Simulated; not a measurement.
**NaNb: from a guess to a relaxed structure**

Where does this trial cell of NaNb go when cell and atoms are let free?

Method: DFT PBE, scalar-relativistic, plane waves, PAW.

## Step 1: The starting structure

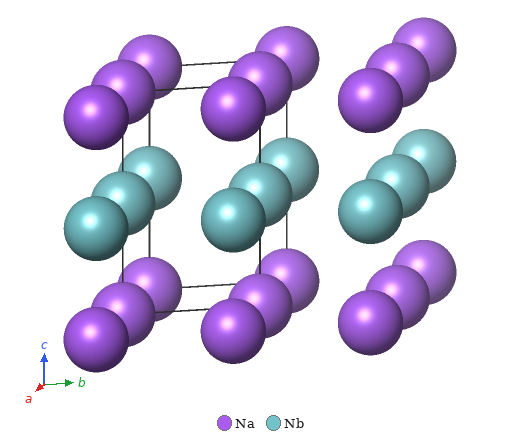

Start, viewed slightly off an axis; sodium purple, niobium teal. 2×2×1 cells are drawn. Atoms on the faces are drawn again on the opposite ones.

As a file:

```
Na Nb
1.0
     3.77009    0.00000    0.00000
    -1.88504    3.26499    0.00000
     0.00000    0.00000    5.84997
Na Nb
1 1
Cartesian
  0.0000 0.0000 0.0000
  0.0000 0.0000 2.9250
```

A structure generator made this guess: random cell by space group and Wyckoff sites (P6/mmm, No. 191). The dimensions are guesses.

## Step 2: The guess as it stands, on a coarse mesh

input.yaml

```yaml
crystal:
  lattice:
    - [3.77008518, 0.0, 0.0]
    - [-1.88504259, 3.26498954, 0.0]
    - [0.0, 0.0, 5.84996822]
  atoms:
    - { symbol: Na, position: [0.0, 0.0, 0.0] }
    - { symbol: Nb, position: [0.0, 0.0, 0.5] }
basis:
  ecutwfc: 420
kpoints:
  mp_grid: { grid: [6, 6, 4] }
hamiltonian:
  xc: pbe
scf:
  occupations: { method: gaussian, width: 0.1 }
  lower_state_search: "off"
output:
  forces: true
  stress: true
  eigenvalues: true
```

Started as:

```bash
$ dft run input.yaml --threads 1 --pin off --max-ram 2560MiB --backend cpu --events-out ev --progress --plain --runs-dir out
```

What it wrote (excerpt; [...] marks lines left out):

```text
Warning: RAYON_NUM_THREADS=1 ignored (pool sized by the plan → 1); use --threads N
[...]
Pseudopotentials: kind: paw
Pseudopotential: Na, paw, valence charge 9, recommended cutoff 420 eV (normal), Na.paw
Pseudopotential: Nb, paw, valence charge 13, recommended cutoff 420 eV (normal), Nb.paw
Functional definition: PBE
[...]
Crystal: 2 atoms, lattice volume = 72.009 Å³
Basis set: ecut = 420 eV, 1411 PW (Γ), exchange–correlation on 54×54×80 points (8 copies of the dense FFT grid, shifted against one another)
Bands: 15, of which v1, the nominal top of the filled ones, is band 11 counted from 1 (10 counted from 0)
Symmetry: 24 space group operations
Space group: P6/mmm (ITA 191), of the structure as read, at distance tolerance 4.2e-5 Å
k-points: 21 of 144
[...]
SCF iter   1: F=—  HF=-6034.152278 eV  |F-HF|=—  |Δ(HF+E_count)|=         —  Δρ=8.58e-3  dr2=8.70e-2  ethr=1.77e-3  ⟨swp⟩=5.4  Hψ=1468  notcnv=0
[...]
SCF iter   7: F=-6034.137831 eV  HF=-6034.137831 eV  |F-HF|=7.22e-9  |Δ(HF+E_count)|=   3.02e-8  Δρ=6.02e-6  dr2=1.19e-8  ethr=4.55e-10  ⟨swp⟩=4.5  Hψ=1217  notcnv=0
[...]
SCF converged after 7 iterations
Free energy (F): -6034.137831 eV
[...]
E sigma→0 (E₀):  -6034.124599 eV
Entropy (-TS):   -0.026464 eV (-13.232 meV/atom)
Fermi energy:    4.257707 eV
[...]
--- Forces (eV/Å), atoms counted from 1 ---
  atom   1  Na     0.00000000    -0.00000000     0.00000000
  atom   2  Nb     0.00000000    -0.00000000     0.00000000
[...]
--- Stress (GPa, compression-positive) ---
      -15.396586       0.000000       0.000000
        0.000000     -15.396586       0.000000
        0.000000       0.000000       5.906589
  P = ⅓ Tr σ = -8.2955 GPa (-82.955 kbar)
--- Band table (eV; the first three rows and the last of 21) ---
  k-point 0: bands = ["-51.2088", "-47.9454", "-27.2108", "-27.1774", "-27.1774", "-19.8960", "-19.8469", "-19.8469", "0.7211", "3.2652", "4.5709", "4.5709", "5.3356", "5.3356", "5.4177"]
[...]
```

Wall time 1.1 s (1 thread of Arm Neoverse V2, shared host); peak memory 0.3 GiB.

Read-out: pressure -8.3 GPa, largest force 0.00 eV/Å, gap on this mesh none (metal). A guess like this is first relaxed loosely on the coarse mesh.

## Step 3: A loose first relaxation

input.yaml: that of step 2 with these lines changed.

```diff
@@ -21 +21,6 @@
   eigenvalues: true
+relax:
+  adjacent_minimum: "off"
+  f_tol: 0.04
+  max_steps: 70
+  cell: { stress_tol: 0.4 }
```

Started as:

```bash
$ dft run input.yaml --threads 1 --pin off --max-ram 2560MiB --backend cpu --events-out ev --progress --plain --runs-dir out
```

What it wrote:

```text
Warning: RAYON_NUM_THREADS=1 ignored (pool sized by the plan → 1); use --threads N
Engine: dft, aarch64-unknown-linux-gnu
Pseudopotentials: kind: paw
Pseudopotential: Na, paw, valence charge 9, recommended cutoff 420 eV (normal), Na.paw
Pseudopotential: Nb, paw, valence charge 13, recommended cutoff 420 eV (normal), Nb.paw
Functional definition: PBE
  parameter kappa = 0.804
  parameter beta = 0.06672455060314922
  exchange = pbe_x(kappa = kappa, mu = beta*pi^2/3)
  correlation = pbe_c(beta = beta)
Crystal: 2 atoms, lattice volume = 72.009 Å³
Basis set: ecut = 420 eV, 1411 PW (Γ), exchange–correlation on 54×54×80 points (8 copies of the dense FFT grid, shifted against one another)
Bands: 15, of which v1, the nominal top of the filled ones, is band 11 counted from 1 (10 counted from 0)
Symmetry: 24 space group operations
Space group: P6/mmm (ITA 191), of the structure as read, at distance tolerance 4.2e-5 Å
k-points: 21 of 144
Non-local potential: Na, projectors of the file, l = 0: 3, l = 1: 2, l = 2: 1
Non-local potential: Nb, projectors of the file, l = 0: 3, l = 1: 2, l = 2: 2, l = 3: 1
PAW form: soft (Blöchl's): semilocal exchange-correlation on the pseudo side does not see the compensation charge
PAW one-centre angular grid: Na, 110 points (default); XC on 64 Gauss nodes
PAW one-centre angular grid: Nb, 590 points (default); XC on 64 Gauss nodes
Initial density: superposition of atomic densities (neutral atoms: chi_scale 0, normalization atom), corrected by the library's trained network
Initial wavefunctions: pseudopotential atomic-orbital guess
Functional: x = pbe(κ = 0.804, μ = 0.2195149727645171), c = pbe(β = 0.06672455060314922)
SCF iter   1: F=—  HF=-6034.152278 eV  |F-HF|=—  |Δ(HF+E_count)|=         —  Δρ=8.58e-3  dr2=8.70e-2  ethr=1.77e-3  ⟨swp⟩=5.4  Hψ=1468  notcnv=0
preconditioner: auto → Kerker (q_TF=auto, 2.239 Å⁻¹)  [metal: Δε(μ)=0.017 eV  Ē_g=2.028 eV  σ=0.100 eV  W_gap=0.09  n_scr=22 (ndim 8)  ℏωp=10.7 eV  f_vac=0.000  D(μ)=4.76/eV (n_scr^D=42)]
SCF iter   2: F=—  HF=-6034.137319 eV  |F-HF|=—  |Δ(HF+E_count)|=   1.50e-2  Δρ=2.58e-3  dr2=4.47e-3  ethr=3.96e-4  ⟨swp⟩=1.8  Hψ=507  notcnv=0
SCF iter   3: F=—  HF=-6034.137551 eV  |F-HF|=—  |Δ(HF+E_count)|=   2.32e-4  Δρ=1.37e-3  dr2=1.46e-3  ethr=2.03e-5  ⟨swp⟩=1.1  Hψ=318  notcnv=0
SCF iter   4: F=—  HF=-6034.137768 eV  |F-HF|=—  |Δ(HF+E_count)|=   2.16e-4  Δρ=2.26e-4  dr2=8.59e-5  ethr=6.63e-6  ⟨swp⟩=2.0  Hψ=351  notcnv=0
SCF iter   5: F=—  HF=-6034.137829 eV  |F-HF|=—  |Δ(HF+E_count)|=   6.14e-5  Δρ=1.16e-4  dr2=7.23e-6  ethr=3.90e-7  ⟨swp⟩=2.0  Hψ=361  notcnv=0
SCF iter   6: F=—  HF=-6034.137831 eV  |F-HF|=—  |Δ(HF+E_count)|=   2.40e-6  Δρ=1.68e-5  dr2=2.72e-7  ethr=3.29e-8  ⟨swp⟩=2.0  Hψ=375  notcnv=0
SCF iter   7: F=-6034.137831 eV  HF=-6034.137831 eV  |F-HF|=7.22e-9  |Δ(HF+E_count)|=   3.02e-8  Δρ=6.02e-6  dr2=1.19e-8  ethr=4.55e-10  ⟨swp⟩=4.5  Hψ=1217  notcnv=0
SCF 1 converged in 7 iterations: F = -6034.137831 eV  dr2 = 1.19e-8
relax step   1: F+E_penalty+E_count = -6034.13783138 eV  Δ(F+E_penalty+E_count) = +0.000e0 eV  max|allowed force component| = 1.643e-32 eV/Å  Δτ_max = 0.0000 Å  P = -8.296 GPa  Ω = 72.009 Å³  (7 SCF iters, dr2 threshold 1.00e-7 eV, accepted)
Crystal: 2 atoms, lattice volume = 66.052 Å³
Basis set: ecut = 420 eV, 1285 PW (Γ), exchange–correlation on 54×54×80 points (8 copies of the dense FFT grid, shifted against one another)
Initial density: handed on by an earlier stage of this run
Initial wavefunctions: those handed on with the density
iter 1 solved again at ethr=5.45e-4 eV; its pass at ethr=3.10e-3 eV (dr2=1.20e-1 eV) is discarded
SCF iter   1: F=—  HF=-6034.890960 eV  |F-HF|=—  |Δ(HF+E_count)|=         —  Δρ=1.03e-2  dr2=1.20e-1  ethr=5.45e-4  ⟨swp⟩=1.0  Hψ=1979  notcnv=0
preconditioner: auto → Kerker (q_TF=auto, 2.272 Å⁻¹)  [metal: Δε(μ)=0.045 eV  Ē_g=2.374 eV  σ=0.100 eV  W_gap=0.24  n_scr=10 (ndim 8)  ℏωp=11.2 eV  f_vac=0.000  D(μ)=4.35/eV (n_scr^D=36)]
SCF iter   2: F=—  HF=-6034.869255 eV  |F-HF|=—  |Δ(HF+E_count)|=   2.17e-2  Δρ=2.89e-3  dr2=7.67e-3  ethr=5.45e-4  ⟨swp⟩=2.0  Hψ=423  notcnv=0
SCF iter   3: F=—  HF=-6034.868526 eV  |F-HF|=—  |Δ(HF+E_count)|=   7.29e-4  Δρ=1.37e-3  dr2=1.20e-3  ethr=3.49e-5  ⟨swp⟩=1.8  Hψ=340  notcnv=0
SCF iter   4: F=—  HF=-6034.868594 eV  |F-HF|=—  |Δ(HF+E_count)|=   6.80e-5  Δρ=2.89e-4  dr2=6.19e-5  ethr=5.45e-6  ⟨swp⟩=1.4  Hψ=349  notcnv=0
SCF iter   5: F=—  HF=-6034.868662 eV  |F-HF|=—  |Δ(HF+E_count)|=   6.74e-5  Δρ=1.05e-4  dr2=1.35e-5  ethr=2.81e-7  ⟨swp⟩=2.0  Hψ=365  notcnv=0
SCF iter   6: F=—  HF=-6034.868663 eV  |F-HF|=—  |Δ(HF+E_count)|=   1.82e-6  Δρ=3.38e-5  dr2=1.59e-6  ethr=6.14e-8  ⟨swp⟩=2.0  Hψ=376  notcnv=0
SCF iter   7: F=-6034.868663 eV  HF=-6034.868663 eV  |F-HF|=5.85e-8  |Δ(HF+E_count)|=   2.90e-7  Δρ=1.23e-5  dr2=9.17e-8  ethr=9.09e-10  ⟨swp⟩=5.0  Hψ=1244  notcnv=0
SCF 2 converged in 7 iterations: F = -6034.868663 eV  dr2 = 9.17e-8
relax step   2: F+E_penalty+E_count = -6034.86866305 eV  Δ(F+E_penalty+E_count) = -7.308e-1 eV  max|allowed force component| = 8.217e-33 eV/Å  Δτ_max = 0.0000 Å  P = -9.591 GPa  Ω = 66.052 Å³  energy of the carried Pulay correction = +2.881e-4 eV  (7 SCF iters, dr2 threshold 2.00e-7 eV, accepted)
Crystal: 2 atoms, lattice volume = 60.272 Å³
Basis set: ecut = 420 eV, 1161 PW (Γ), exchange–correlation on 54×54×80 points (8 copies of the dense FFT grid, shifted against one another)
iter 1 solved again at ethr=4.43e-4 eV; its pass at ethr=3.10e-3 eV (dr2=9.74e-2 eV) is discarded
SCF iter   1: F=—  HF=-6035.637820 eV  |F-HF|=—  |Δ(HF+E_count)|=         —  Δρ=9.93e-3  dr2=9.78e-2  ethr=4.43e-4  ⟨swp⟩=1.0  Hψ=1991  notcnv=0
preconditioner: auto → Kerker (q_TF=auto, 2.306 Å⁻¹)  [metal: Δε(μ)=0.034 eV  Ē_g=2.719 eV  σ=0.100 eV  W_gap=0.19  n_scr=10 (ndim 8)  ℏωp=11.7 eV  f_vac=0.000  D(μ)=3.12/eV (n_scr^D=34)]
SCF iter   2: F=—  HF=-6035.619245 eV  |F-HF|=—  |Δ(HF+E_count)|=   1.86e-2  Δρ=3.52e-3  dr2=1.06e-2  ethr=4.43e-4  ⟨swp⟩=2.0  Hψ=414  notcnv=0
SCF iter   3: F=—  HF=-6035.617885 eV  |F-HF|=—  |Δ(HF+E_count)|=   1.36e-3  Δρ=1.26e-3  dr2=8.13e-4  ethr=4.84e-5  ⟨swp⟩=2.0  Hψ=347  notcnv=0
SCF iter   4: F=—  HF=-6035.617981 eV  |F-HF|=—  |Δ(HF+E_count)|=   9.52e-5  Δρ=2.22e-4  dr2=4.49e-5  ethr=3.69e-6  ⟨swp⟩=1.8  Hψ=468  notcnv=0
SCF iter   5: F=—  HF=-6035.618056 eV  |F-HF|=—  |Δ(HF+E_count)|=   7.51e-5  Δρ=9.56e-5  dr2=8.52e-6  ethr=2.04e-7  ⟨swp⟩=2.9  Hψ=507  notcnv=0
SCF iter   6: F=—  HF=-6035.618054 eV  |F-HF|=—  |Δ(HF+E_count)|=   1.59e-6  Δρ=3.14e-5  dr2=1.64e-6  ethr=3.87e-8  ⟨swp⟩=2.0  Hψ=422  notcnv=0
SCF iter   7: F=-6035.618054 eV  HF=-6035.618054 eV  |F-HF|=3.67e-8  |Δ(HF+E_count)|=   4.19e-7  Δρ=1.33e-5  dr2=1.11e-7  ethr=9.09e-10  ⟨swp⟩=2.9  Hψ=1208  notcnv=0
the search or the solves at the SCF's close seem to have found levels that the self-consistency loop had missed (the run counts 1). By its estimate they hold under 1e-12 electrons; where the run keeps them, the occupations were computed again with them
SCF 3 converged in 7 iterations: F = -6035.618054 eV  dr2 = 1.11e-7
relax step   3: F+E_penalty+E_count = -6035.61805367 eV  Δ(F+E_penalty+E_count) = -7.494e-1 eV  max|allowed force component| = 1.430e-29 eV/Å  Δτ_max = 0.0000 Å  P = -10.339 GPa  Ω = 60.272 Å³  energy of the carried Pulay correction = +5.912e-4 eV  (7 SCF iters, dr2 threshold 2.00e-7 eV, accepted)
[... 13 lines left out ...]
relax step   4: F+E_penalty+E_count = -6036.31958656 eV  Δ(F+E_penalty+E_count) = -7.015e-1 eV  max|allowed force component| = 1.181e-32 eV/Å  Δτ_max = 0.0000 Å  P = -9.822 GPa  Ω = 54.397 Å³  energy of the carried Pulay correction = +9.246e-4 eV  (7 SCF iters, dr2 threshold 2.00e-7 eV, accepted)
[... 11 lines left out ...]
relax step   5: F+E_penalty+E_count = -6036.89002708 eV  Δ(F+E_penalty+E_count) = -5.704e-1 eV  max|allowed force component| = 3.081e-32 eV/Å  Δτ_max = 0.0000 Å  P = -7.321 GPa  Ω = 48.712 Å³  energy of the carried Pulay correction = +1.277e-3 eV  (6 SCF iters, dr2 threshold 2.00e-7 eV, accepted)
[... 12 lines left out ...]
relax step   6: F+E_penalty+E_count = -6037.19282023 eV  Δ(F+E_penalty+E_count) = -3.028e-1 eV  max|allowed force component| = 1.643e-32 eV/Å  Δτ_max = 0.0000 Å  P = -0.962 GPa  Ω = 43.382 Å³  energy of the carried Pulay correction = +1.639e-3 eV  (6 SCF iters, dr2 threshold 2.00e-7 eV, accepted)
[... 13 lines left out ...]
relax step   7: F+E_penalty+E_count = -6037.19722952 eV  Δ(F+E_penalty+E_count) = -4.409e-3 eV  max|allowed force component| = 2.260e-32 eV/Å  Δτ_max = 0.0000 Å  P = +0.701 GPa  Ω = 42.574 Å³  energy of the carried Pulay correction = +1.697e-3 eV  (6 SCF iters, dr2 threshold 2.00e-7 eV, accepted)
[... 12 lines left out ...]
relax step   8: F+E_penalty+E_count = -6037.19817518 eV  Δ(F+E_penalty+E_count) = -9.457e-4 eV  max|allowed force component| = 4.109e-33 eV/Å  Δτ_max = 0.0000 Å  P = +0.020 GPa  Ω = 42.988 Å³  energy of the carried Pulay correction = +1.669e-3 eV  (6 SCF iters, dr2 threshold 2.00e-7 eV, accepted)
Basis set: ecut = 420 eV, 849 PW (Γ), exchange–correlation on 40×40×90 points (8 copies of the dense FFT grid, shifted against one another)
Initial wavefunctions: pseudopotential atomic-orbital guess (no wavefunctions were taken with the density)
iter 1 solved again at ethr=1.63e-8 eV; its pass at ethr=3.10e-3 eV (dr2=3.59e-6 eV) is discarded
SCF iter   1: F=—  HF=-6037.197359 eV  |F-HF|=—  |Δ(HF+E_count)|=         —  Δρ=2.94e-4  dr2=3.20e-6  ethr=1.63e-8  ⟨swp⟩=3.2  Hψ=2445  notcnv=0
preconditioner: auto → none  [insulator: Δε(μ)=0.290 eV  Ē_g=4.279 eV  σ=0.100 eV  W_gap=0.77  n_scr=4 (ndim 8)  ℏωp=13.9 eV  f_vac=0.000  D(μ)=2.17/eV (n_scr^D=22)  ε∞_Penn≈11.5]
SCF iter   2: F=—  HF=-6037.197406 eV  |F-HF|=—  |Δ(HF+E_count)|=   4.65e-5  Δρ=1.43e-4  dr2=6.88e-7  ethr=1.45e-8  ⟨swp⟩=2.8  Hψ=536  notcnv=0
SCF iter   3: F=—  HF=-6037.197423 eV  |F-HF|=—  |Δ(HF+E_count)|=   1.77e-5  Δρ=1.94e-5  dr2=3.10e-8  ethr=3.13e-9  ⟨swp⟩=2.6  Hψ=493  notcnv=0
SCF iter   4: F=—  HF=-6037.197424 eV  |F-HF|=—  |Δ(HF+E_count)|=   2.96e-7  Δρ=2.35e-6  dr2=2.01e-9  ethr=1.41e-10  ⟨swp⟩=2.0  Hψ=502  notcnv=0
iter 5 did not close the SCF: its close was put off for the readings that it lacked (scf_convergence_deferred on its scf_iter line)
SCF iter   5: F=-6037.197424 eV  HF=-6037.197424 eV  |F-HF|=7.37e-11  |Δ(HF+E_count)|=  9.70e-10  Δρ=7.12e-7  dr2=1.96e-10  ethr=9.14e-12  ⟨swp⟩=2.4  Hψ=473  notcnv=0
SCF iter   6: F=-6037.197424 eV  HF=-6037.197424 eV  |F-HF|=2.73e-12  |Δ(HF+E_count)|=  1.46e-10  Δρ=2.12e-7  dr2=1.43e-11  ethr=1.00e-12  ⟨swp⟩=1.9  Hψ=964  notcnv=0
SCF 9 converged in 6 iterations: F = -6037.197424 eV  dr2 = 1.43e-11
relax step   9: F+E_penalty+E_count = -6037.19742363 eV  Δ(F+E_penalty+E_count) = +7.515e-4 eV  max|allowed force component| = 8.217e-33 eV/Å  Δτ_max = 0.0000 Å  P = +0.015 GPa  Ω = 42.988 Å³  stress off target by 3.16e-2 GPa  SCF on the basis re-selected at this cell (its energy is not comparable with the rows above)  (6 SCF iters)
basis re-selected at this cell: Δ(F+E_penalty+E_count) = +7.515e-4 eV, ΔP = -0.006 GPa vs the last step (what re-selecting the basis moved, of the pressure what is left beyond the Pulay correction that the steps carried, after the strain that the cell walked since its last selection, with what the two solves' SCF thresholds leave and, on support functions, any second-order correction that the steps lacked; it is no measure of the basis error at this ecutwfc). The dense FFT grid was sized anew with the basis: this SCF ran on 20×20×45 points, the steps before it on 27×27×40, so part of this shift can come from that change (see relax.cell in the input reference). This SCF's stress stands 3.16e-2 GPa from its target on what of the cell is left free (relax.cell.stress_tol is 4.00e-1 GPa) and its largest allowed force component is 8.22e-33 eV/Å (relax.f_tol is 4.00e-2 eV/Å): within both
SCF converged after 6 iterations
Free energy (F): -6037.197424 eV
Harris-Foulkes:  -6037.197424 eV  (|F-HF|=2.73e-12)
Internal energy: -6037.186596 eV  (E = F + TS)
E sigma→0 (E₀):  -6037.192010 eV
Entropy (-TS):   -0.010828 eV (-5.414 meV/atom)
Fermi energy:    9.668445 eV
--- Per-component energies (eV) ---
  E_band       = -347.448115
  E_kinetic    = 514.011158
  E_local      = -2228.049894  (includes V_loc(G=0)·N_el)
  E_nonlocal   = 236.884994
  E_hartree    = 769.355354
  E_xc         = -213.320530
  E_vxc        = -261.455688  (∫ρ·V_xc dr)
  E_paw        = -3336.767578  (= ΣΔE_a)
  E_vpaw       = -147.549310  (= ΣTr[D̂ρ^β])
  E_aug_tail   = -0.000026  (compensation charges beyond the density's cutoff)
  E_ewald      = -1779.300073
  E_smearing   = -0.010828  (= −TS)
  E_closure    = 0.000000  (closes the sum)
  Σ components = -6037.197424   (vs F -6037.197424, Δ=0.00e0)
--- Forces (eV/Å), atoms counted from 1 ---
  atom   1  Na    -0.00000000     0.00000000     0.00000000
  atom   2  Nb    -0.00000000    -0.00000000     0.00000000
  max |Σ_I F_I| component: 2.47e-32 eV/Å
--- Stress (GPa, compression-positive) ---
        0.006627       0.000000       0.000000
        0.000000       0.006627       0.000000
        0.000000       0.000000       0.031564
  P = ⅓ Tr σ = 0.0149 GPa (0.149 kbar)
--- Band table (eV; the first three rows and the last of 21) ---
  k-point 0: bands = ["-45.0930", "-43.4738", "-21.3119", "-20.2829", "-20.2829", "-15.3244", "-15.2587", "-15.2587", "4.5837", "6.7689", "8.8951", "10.3255", "10.3255", "11.6347", "13.2997"]
  k-point 1: bands = ["-45.0930", "-43.4739", "-21.3112", "-20.2829", "-20.2829", "-15.3264", "-15.2587", "-15.2587", "4.7943", "6.6260", "8.2485", "10.3257", "10.3257", "12.7484", "13.3009"]
  k-point 2: bands = ["-45.0929", "-43.4739", "-21.3104", "-20.2829", "-20.2829", "-15.3285", "-15.2587", "-15.2587", "5.0984", "6.3440", "7.8406", "10.3259", "10.3259", "13.3021", "13.3021"]
  k-point 20: bands = ["-44.8240", "-43.4220", "-21.3016", "-21.3016", "-21.0503", "-15.5044", "-15.5044", "-15.2560", "8.9748", "8.9748", "9.5180", "9.5180", "11.1001", "14.8887", "14.8887"]
--- Relaxed structure (8 steps of the walk, 8 accepted, 1 SCFs on fresh bases) ---
  F+E_penalty+E_count = -6037.19742363 eV   max|allowed force component| = 8.217e-33 eV/Å   (the final SCF, on the basis selected at the relaxed cell)
  cell:  # Å, volume = 42.9883 Å³
    - [2.8236481944569918, -9.037127980914853e-34, 0.0]
    - [-1.4118240972284959, 2.445351067749818, 0.0]
    - [0.0, 0.0, 6.2258457557614815]
  atoms:
    - { symbol: Na, position: [3.661567551739529e-38, -4.599383902083382e-37, 0.0] }
    - { symbol: Nb, position: [-3.6615675517395246e-38, 4.599383902083382e-37, 0.5] }
```

Run time: 10 s. Hardware: 1 thread of Arm Neoverse V2, shared host; peak memory 0.32 GiB.

Relaxation path:

```csv
step,energy from step 1 (eV/cell),largest force component (eV/Å),pressure (GPa),volume (Å³)
1,0.0000,0.0000,-8.30,72.01
2,-0.7308,0.0000,-9.59,66.05
3,-1.4802,0.0000,-10.34,60.27
4,-2.1818,0.0000,-9.82,54.40
5,-2.7522,0.0000,-7.32,48.71
6,-3.0550,0.0000,-0.96,43.38
7,-3.0594,0.0000,0.70,42.57
8,-3.0603,0.0000,0.02,42.99
9,-3.0596,0.0000,0.01,42.99
```

Step 1 is the start. Step 9 repeats the geometry before it on a plane-wave basis chosen anew for that cell, so its energy need not be comparable with the rows above.

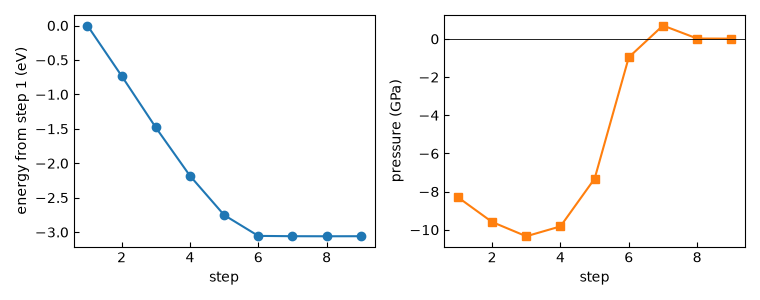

Energy and pressure along the relaxation.

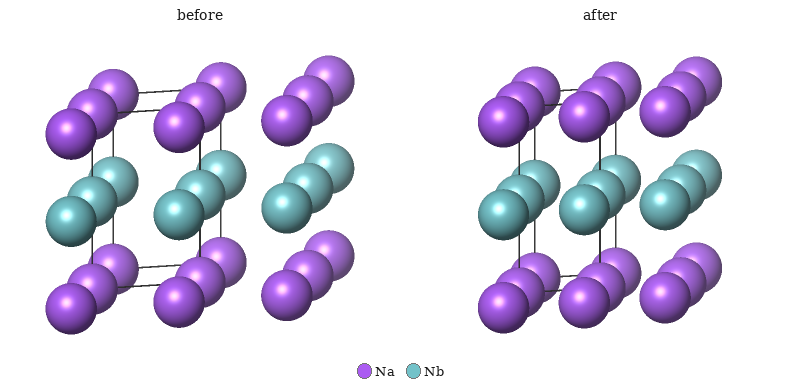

The structure before (left) and after (right) the relaxation, drawn at the same scale.

|  | before | after | change |
| --- | --- | --- | --- |
| a (Å) | 3.770 | 2.824 | -25.1 % |
| b (Å) | 3.770 | 2.824 | -25.1 % |
| c (Å) | 5.850 | 6.226 | +6.4 % |
| volume (Å³/atom) | 36.00 | 21.49 | -40.3 % |
| shortest distance (Å) | 2.925 | 2.824 | -3.5 % |
| space group (0.01 Å) | P6/mmm | P6/mmm | same |

Forces and stress were held to the start's 24 operations: a distortion of lower symmetry was not tested.

[end of part 1 of 2]
